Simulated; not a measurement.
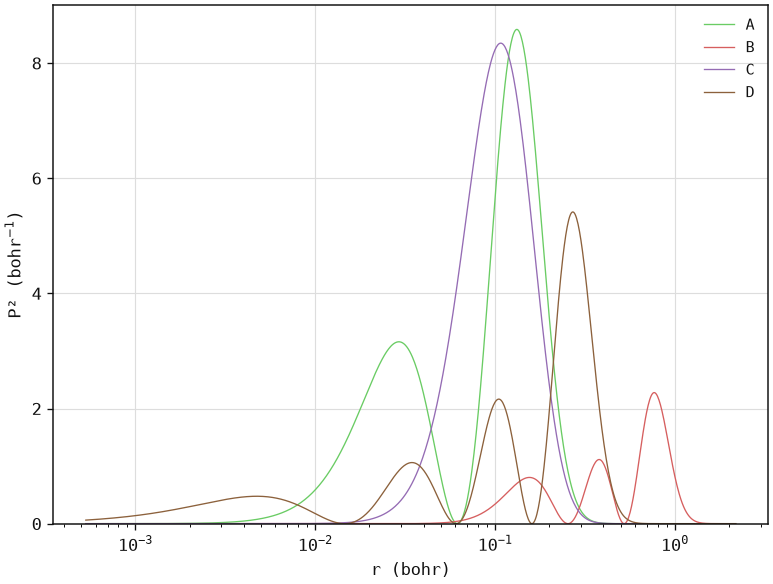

The americium ion Am⁶⁴⁺; electrons: [Ar] 3d10 4s2 6f1 (high spin). Computed with the in-house radial solver: scalar-relativistic Kohn-Sham, LDA (Slater exchange, Perdew-Wang correlation), spin-polarised, spherical densities, finite nucleus.

```
Z 95
configuration [Ar] 3d10 4s2 6f1
relativity scalar-relativistic
functional lda,pw
spin polarised
nucleus finite rms 5.9048 fm
c 137.035999084
```

The plot shows the radial probability densities P² of 3d up, 3p up, 6f up and 4s up.

Which curve belongs to which orbital?

Answer. A is 3p up; B is 6f up; C is 3d up; D is 4s up. 3d up: outer maximum at 0.107 bohr, ⟨r⟩ = 0.129 bohr, 0 nodes, eigenvalue −7791 eV; 3p up: outer maximum at 0.132 bohr, ⟨r⟩ = 0.142 bohr, 1 node, eigenvalue −8719 eV; 4s up: outer maximum at 0.271 bohr, ⟨r⟩ = 0.272 bohr, 3 nodes, eigenvalue −4904 eV; 6f up: outer maximum at 0.767 bohr, ⟨r⟩ = 0.704 bohr, 2 nodes, eigenvalue −1651 eV.

Cost: the run behind this took 0.17 s of wall time on one thread (processor not recorded).
